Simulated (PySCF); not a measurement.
# C5H10N2: runs on many settings, part 2 of 2

PySCF 2.14.0. Atoms count from 0. The steps go on from the part before.

### Step 4. Shielding tensors: BHandHLYP/pcSseg-1

What the job is given:

```
{"job": {"kind": "nmr", "xc": "BHandHLYP", "basis": "pcSseg-1", "pop": false, "scf": {"damp": 0.2}}, "charge": 0, "multiplicity": 1}
C      2.164873    -0.085648     0.581832
C      1.399445     0.348897    -0.671658
N     -0.028725     0.382360    -0.512481
C     -0.806108    -0.849618    -0.322416
C     -2.076986    -0.353220     0.382100
C     -1.683628     1.076313     0.676578
N     -0.555240     1.401000     0.191522
H      3.233391     0.021488     0.416517
H      1.958436    -1.124716     0.828727
H      1.874584     0.538843     1.423573
H      1.701045     1.362591    -0.944714
H      1.627434    -0.321979    -1.505121
H     -1.003156    -1.303073    -1.296936
H     -0.254772    -1.570764     0.292173
H     -2.950123    -0.384103    -0.273011
H     -2.313657    -0.907868     1.291270
H     -2.293811     1.781526     1.205253
```

With the program's defaults for keys left out, this is: GIAO BHandHLYP/pcSseg-1 NMR shielding, non-relativistic, gas phase.

Standard output:

```text
damping 0.20 in the first 6 cycles
final grid: 131744 points
cycle   1  E = -305.7422826840  dE =  1.222e+00  |g| = 3.183e-01  |ddm| = 3.603e+00
cycle   2  E = -305.7685392989  dE = -2.626e-02  |g| = 1.359e-01  |ddm| = 3.807e-01
cycle   3  E = -305.7717912045  dE = -3.252e-03  |g| = 8.169e-02  |ddm| = 1.593e-01
cycle   4  E = -305.7725192593  dE = -7.281e-04  |g| = 6.432e-02  |ddm| = 9.062e-02
cycle   5  E = -305.7727749116  dE = -2.557e-04  |g| = 5.310e-02  |ddm| = 7.716e-02
cycle   6  E = -305.7722898281  dE =  4.851e-04  |g| = 7.217e-02  |ddm| = 7.887e-02
cycle   7  E = -305.7712807547  dE =  1.009e-03  |g| = 1.002e-01  |ddm| = 1.124e-01
cycle   8  E = -305.7733499768  dE = -2.069e-03  |g| = 5.296e-03  |ddm| = 6.651e-02
cycle   9  E = -305.7733557941  dE = -5.817e-06  |g| = 3.039e-04  |ddm| = 3.971e-03
cycle  10  E = -305.7733558151  dE = -2.103e-08  |g| = 1.676e-04  |ddm| = 3.979e-04
cycle  11  E = -305.7733558228  dE = -7.701e-09  |g| = 3.696e-05  |ddm| = 1.698e-04
cycle  12  E = -305.7733558233  dE = -4.266e-10  |g| = 7.829e-06  |ddm| = 6.144e-05
converged SCF energy = -305.7733558233

GIAO shielding tensors (ppm)
atom      isotropic    diamagn.    paramagn.     s11        s22        s33       span
  0 C      176.189     247.695     -71.506    162.015    179.291    187.261     25.246
  1 C      139.614     242.784    -103.170    117.842    132.678    168.321     50.478
  2 N      124.080     328.712    -204.632     41.640     81.124    249.476    207.836
  3 C      141.438     245.633    -104.195    111.553    139.782    172.979     61.427
  4 C      150.886     252.559    -101.673    122.744    156.924    172.989     50.245
  5 C       48.188     254.376    -206.188    -58.320     88.786    114.100    172.420
  6 N     -143.929     324.258    -468.186   -464.208   -125.340    157.762    621.970
  7 H       31.266      28.439       2.827     27.141     28.208     38.449     11.308
  8 H       30.661      31.122      -0.461     25.786     30.388     35.810     10.024
  9 H       30.960      30.709       0.250     26.505     30.053     36.321      9.815
 10 H       28.039      29.946      -1.908     22.896     27.705     33.516     10.620
 11 H       28.881      30.699      -1.818     24.014     28.450     34.179     10.166
 12 H       28.558      31.051      -2.493     23.975     27.067     34.632     10.656
 13 H       28.793      32.394      -3.601     23.094     29.795     33.488     10.394
 14 H       29.113      29.794      -0.681     24.617     26.946     35.776     11.160
 15 H       29.206      30.550      -1.344     25.264     27.127     35.227      9.964
 16 H       25.684      30.866      -5.182     23.717     25.756     27.577      3.860
```

Run time: 12 s. Hardware: 1 thread of AMD EPYC 9R45, shared host; peak memory 0.79 GiB.

In short: δ C5 138.4, C1 47.0, C3 45.1, C4 35.7, H16 6.21, H10 3.44 ppm (means over like atoms).

### Step 5. Excited states and response: B3LYP/6-31G in chloroform

The job, as its differences from that of step 4:

```diff
@@ -1,2 +1,2 @@
-{"job": {"kind": "nmr", "xc": "BHandHLYP", "basis": "pcSseg-1", "pop": false, "scf": {"damp": 0.2}}, "charge": 0, "multiplicity": 1}
+{"job": {"kind": "uv", "xc": "B3LYP", "basis": "6-31G", "solvent": "chloroform", "nstates": 3, "ntriplets": 0, "tda": false}, "charge": 0, "multiplicity": 1}
 C      2.164873    -0.085648     0.581832
```

Method: TDDFT B3LYP/6-31G, vertical, IEF-PCM chloroform (non-equilibrium linear response), core orbitals frozen in the response.

Standard output:

```text
coarse grid: 13760 points
cycle   1  E = -305.9337180507  dE =  9.990e-01  |g| = 3.614e-01  |ddm| = 3.899e+00
cycle   2  E = -305.9336832042  dE =  3.485e-05  |g| = 3.746e-01  |ddm| = 8.606e-01
cycle   3  E = -305.9711838821  dE = -3.750e-02  |g| = 3.150e-02  |ddm| = 3.754e-01
cycle   4  E = -305.9713130187  dE = -1.291e-04  |g| = 2.216e-02  |ddm| = 4.969e-02
cycle   5  E = -305.9714165900  dE = -1.036e-04  |g| = 3.545e-03  |ddm| = 2.313e-02
cycle   6  E = -305.9714191633  dE = -2.573e-06  |g| = 1.448e-03  |ddm| = 5.508e-03
final grid: 131744 points
cycle   7  E = -305.9173738311  dE = -1.536e-05  |g| = 6.180e-03  |ddm| = 2.190e-02
cycle   8  E = -305.9173689248  dE =  4.906e-06  |g| = 7.566e-03  |ddm| = 1.470e-02
cycle   9  E = -305.9173836870  dE = -1.476e-05  |g| = 1.493e-03  |ddm| = 8.844e-03
cycle  10  E = -305.9173842342  dE = -5.472e-07  |g| = 1.713e-04  |ddm| = 1.584e-03
cycle  11  E = -305.9173842396  dE = -5.345e-09  |g| = 8.062e-05  |ddm| = 2.470e-04
cycle  12  E = -305.9173842409  dE = -1.395e-09  |g| = 2.394e-05  |ddm| = 9.267e-05
cycle  13  E = -305.9173842411  dE = -1.188e-10  |g| = 4.592e-06  |ddm| = 2.390e-05
converged SCF energy = -305.9173842411

Static polarisability (au): isotropic 75.415, principal 56.502 71.153 98.590

Singlet excitations
state   eV       nm        f      main configurations
  1   5.2946    234.2   0.21996   H->L 0.97
  2   6.4613    191.9   0.01080   H-1->L 0.99
  3   6.6506    186.4   0.00978   H->L+1 0.99
```

Wall time 4.9 s (1 thread of AMD EPYC 9R45, shared host).

The orbitals next to the gap, with their largest atomic shares:

| orbital | eV | atoms |
| --- | --- | --- |
| HOMO−3 | -9.37 | C1 21 %, C0 19 %, H11 15 % |
| HOMO−2 | -9.23 | N6 22 %, C1 17 %, C0 14 % |
| HOMO−1 | -7.37 | N6 70 %, C4 10 %, C5 6 % |
| HOMO | -5.15 | N2 49 %, C5 26 %, C0 5 % |
| LUMO | 0.57 | C5 41 %, N6 41 %, N2 7 % |
| LUMO+1 | 2.52 | C3 16 %, H13 16 %, C0 12 % |
| LUMO+2 | 3.31 | H14 21 %, C4 18 %, H12 12 % |

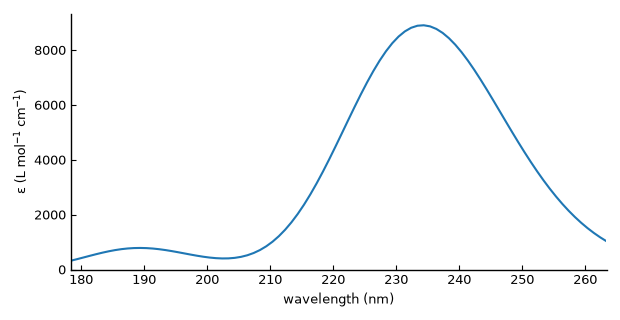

Absorption spectrum: each of the 3 states is a Gaussian band of 0.4 eV half-width at 1/e. Beyond the last state computed it falls off for lack of states.

Ground-state properties from the same run:

| property | computed |
| --- | --- |
| dipole moment (D) | 2.75 |
| polarisability (Å³) | 11.18 |
| HOMO–LUMO gap (eV) | 5.72 |
| −ε(HOMO) (eV) | 5.15 |

### Step 6. Excited states and response: B97-D/STO-3G

The job, as its differences from that of step 5:

```diff
@@ -1,2 +1,2 @@
-{"job": {"kind": "uv", "xc": "B3LYP", "basis": "6-31G", "solvent": "chloroform", "nstates": 3, "ntriplets": 0, "tda": false}, "charge": 0, "multiplicity": 1}
+{"job": {"kind": "uv", "xc": "B97-D", "basis": "STO-3G", "nstates": 12, "ntriplets": 5, "tda": false}, "charge": 0, "multiplicity": 1}
 C      2.164873    -0.085648     0.581832
```

With the program's defaults for keys left out, this is: TDDFT B97-D/STO-3G, vertical, gas phase, core orbitals frozen in the response.

Standard output:

```text
coarse grid: 13760 points
cycle   1  E = -302.0931988278  dE =  8.894e-01  |g| = 2.615e-01  |ddm| = 5.378e+00
cycle   2  E = -302.0310885921  dE =  6.211e-02  |g| = 5.103e-01  |ddm| = 1.144e+00
cycle   3  E = -302.1144762053  dE = -8.339e-02  |g| = 1.144e-01  |ddm| = 8.408e-01
cycle   4  E = -302.1186817557  dE = -4.206e-03  |g| = 2.249e-02  |ddm| = 1.996e-01
cycle   5  E = -302.1188285185  dE = -1.468e-04  |g| = 8.879e-03  |ddm| = 4.502e-02
cycle   6  E = -302.1188514250  dE = -2.291e-05  |g| = 1.831e-03  |ddm| = 1.326e-02
cycle   7  E = -302.1188524036  dE = -9.787e-07  |g| = 3.591e-04  |ddm| = 2.836e-03
final grid: 131744 points
cycle   8  E = -302.0633425096  dE = -1.874e-05  |g| = 8.395e-03  |ddm| = 2.644e-02
cycle   9  E = -302.0633333144  dE =  9.195e-06  |g| = 1.015e-02  |ddm| = 2.453e-02
cycle  10  E = -302.0633595156  dE = -2.620e-05  |g| = 4.108e-03  |ddm| = 1.652e-02
cycle  11  E = -302.0633650005  dE = -5.485e-06  |g| = 4.116e-04  |ddm| = 6.148e-03
cycle  12  E = -302.0633650621  dE = -6.161e-08  |g| = 8.739e-05  |ddm| = 7.818e-04
cycle  13  E = -302.0633650643  dE = -2.196e-09  |g| = 1.256e-05  |ddm| = 1.282e-04
cycle  14  E = -302.0633650644  dE = -4.741e-11  |g| = 2.352e-06  |ddm| = 1.896e-05
converged SCF energy = -302.0633650644

Static polarisability (au): isotropic 35.100, principal 23.785 31.899 49.618

Singlet excitations
state   eV       nm        f      main configurations
  1   6.4365    192.6   0.19380   H->L 0.94
  2   6.8956    179.8   0.01450   H-1->L 0.99
  3   9.7440    127.2   0.00382   H->L+1 0.77, H->L+2 0.19
  4  10.0535    123.3   0.00302   H-3->L 0.86, H->L+2 0.11
  5  10.1069    122.7   0.00657   H->L+2 0.66, H->L+1 0.15, H-3->L 0.09
  6  10.2972    120.4   0.01010   H-4->L 0.38, H-5->L 0.32, H-2->L 0.20
  7  10.3895    119.3   0.00349   H-4->L 0.56, H-5->L 0.38
  8  10.7246    115.6   0.01323   H->L+3 0.45, H-6->L 0.40, H-1->L+1 0.09
  9  10.8205    114.6   0.01205   H-6->L 0.45, H->L+3 0.44
 10  10.9891    112.8   0.02280   H-1->L+1 0.71
 11  11.1417    111.3   0.01714   H-7->L 0.46, H-2->L 0.15, H-5->L 0.10
 12  11.4724    108.1   0.03585   H-7->L 0.47, H->L+4 0.20, H-2->L 0.17

Triplet excitations (Tamm-Dancoff, eV): 3.9916 5.5568 7.9733 8.9996 9.4749
```

Wall time 7 s (1 thread of AMD EPYC 9R45, shared host).

In short: HOMO -2.25 eV, LUMO 2.55 eV; lowest singlet 6.44 eV.

### Step 7. Comparing the runs: NMR shifts

Shifts (ppm) of some atoms, chosen among heavy atoms and hydrogens apart, means over like atoms, with basis size and wall time:

| run | C5 | C3 | C4 | H16 | H12 | N6 | N2 | functions | time |
| --- | --- | --- | --- | --- | --- | --- | --- | --- | --- |
| HSE06/pcSseg-1 | 133.8 | 46.4 | 37.3 | 6.07 | 3.32 | 395.9 | 151.7 | 169 | 27 s |
| OPBE/IGLO-II | 123.3 | 47.3 | 37.5 | 5.87 | 3.47 | 360.0 | 152.2 | 214 | 24 s |
| BHandHLYP/pcSseg-1 | 138.4 | 45.1 | 35.7 | 6.21 | 3.22 | 411.0 | 143.0 | 169 | 12 s |

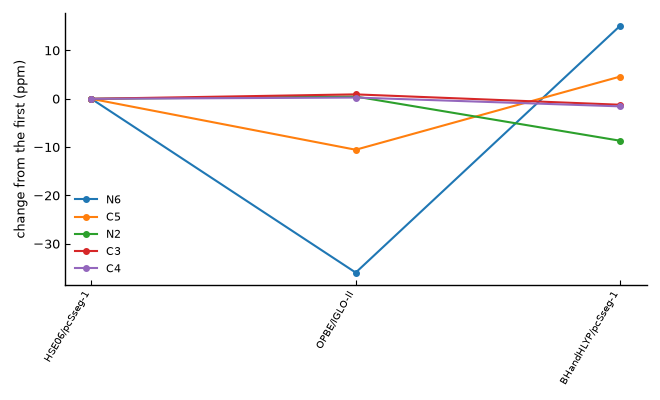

How five of the tabulated atoms move from run to run.

### Step 8. Run by run: electronic excitations

Excitations and ground-state properties, with basis size and wall time:

| run | lowest singlet (eV) | brightest (eV) | f | gap (eV) | α (Å³) | μ (D) | functions | time |
| --- | --- | --- | --- | --- | --- | --- | --- | --- |
| B3LYP/6-31G in chloroform | 5.29 | 5.29 | 0.220 | 5.72 | 11.18 | 2.75 | 83 | 4.9 s |
| B97-D/STO-3G | 6.44 | 6.44 | 0.194 | 4.80 | 5.20 | 1.99 | 45 | 7 s |

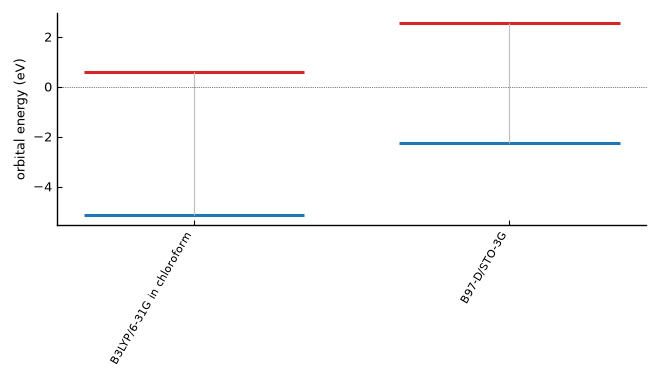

HOMO (blue) and LUMO (red) run by run.

### Step 9. What came out

What follows sums up all 2 parts.

| quantity | value |
| --- | --- |
| ¹³C shifts against TMS (HSE06/pcSseg-1) | 133.8, 48.0, 46.4, 37.3, 9.9 ppm |
| ¹H shifts against TMS (HSE06/pcSseg-1, means over atoms taken as alike) | 6.07, 3.53, 3.32, 2.87, 0.92 ppm |
| ¹⁵N shifts against NH3 (HSE06/pcSseg-1) | 395.9, 151.7 ppm |
| potential on the surface of density 0.002 e/bohr³, 1st and 99th percentile | -1.74 V and 0.75 V |
| lowest singlet (B3LYP/6-31G) | 5.29 eV (234 nm), f = 0.220 |
| range of the shift of N6 | 360.0 to 411.0 ppm |
| range of the lowest singlet | 5.29 to 6.44 eV |
| property runs in this session | 5, of which 0 failed and 1 gave unsound results |

In words: Single values in the summary come from the first sound run of each kind (HSE06/pcSseg-1; B3LYP/6-31G), which need not be the best level. At HSE06/pcSseg-1: Shielding is most anisotropic at N6 (span 575 ppm, paramagnetic term -453 ppm). The first singlet state (HOMO→LUMO 0.97) lies at 5.29 eV and is bright. In ppm, N6 moves most: its shift spreads over 51.0 ppm, from 360.0 (OPBE/IGLO-II) to 411.0 (BHandHLYP/pcSseg-1). The lowest singlet runs from 5.29 eV (B3LYP/6-31G in chloroform) to 6.44 eV (B97-D/STO-3G), while the orbital gap spans 4.80 to 5.72 eV. A minimal basis can't describe excited states, so its value is no measure of the functional. The lowest state need not be the same one in every run. The runs solved for a few states only, so the brightest column depends on that window.
